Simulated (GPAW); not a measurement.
# C₂ in line between two Mo chains: one junction, four ways to compute it

The conductance of C₂ in line between two Mo chains at zero bias, for electrons of each energy, on one geometry (GPAW), by PBE and DZP basis; PBE and SZP basis; PBE and SZ basis; revPBE and DZP basis. SZ, SZP and DZP are atomic-orbital bases of growing size. The atoms stand where they were built, without relaxation. Both spins are treated alike.

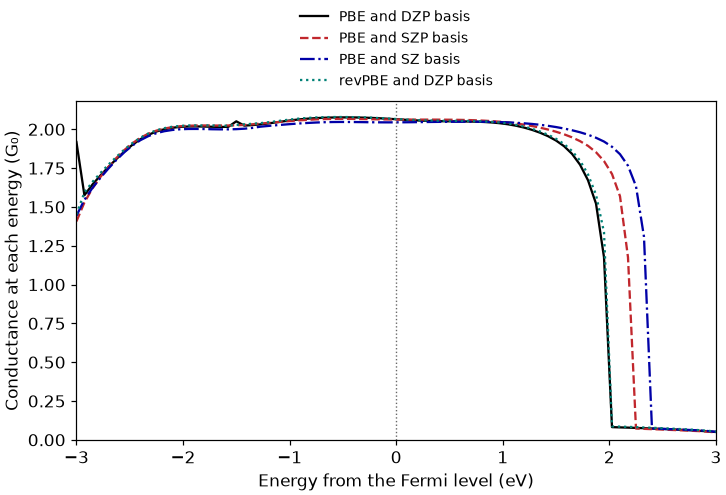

| run | conductance at the Fermi level (G₀ = 2e²/h) |
| --- | --- |
| PBE and DZP basis | 2.06 |
| PBE and SZP basis | 2.06 |
| PBE and SZ basis | 2.04 |
| revPBE and DZP basis | 2.07 |

At the Fermi level the conductances lie within 2 % of each other. The largest difference from the first one anywhere in the window is 1.8 G₀.

Measured cost of this study's runs, whether or not they are used above (GPAW, transmission, Mo7C, 16 atoms, k-mesh 1×1×3, transverse mesh 1×1), all on 1 thread of Arm Neoverse N1, shared host:

| level | basis | wall time |
| --- | --- | --- |
| PBE, LCAO | dzp | 6.4 min |
| PBE, LCAO | szp(dzp) | 3.8 min |
| PBE, LCAO | sz(dzp) | 2.8 min |
| revPBE, LCAO | dzp | 6.7 min |
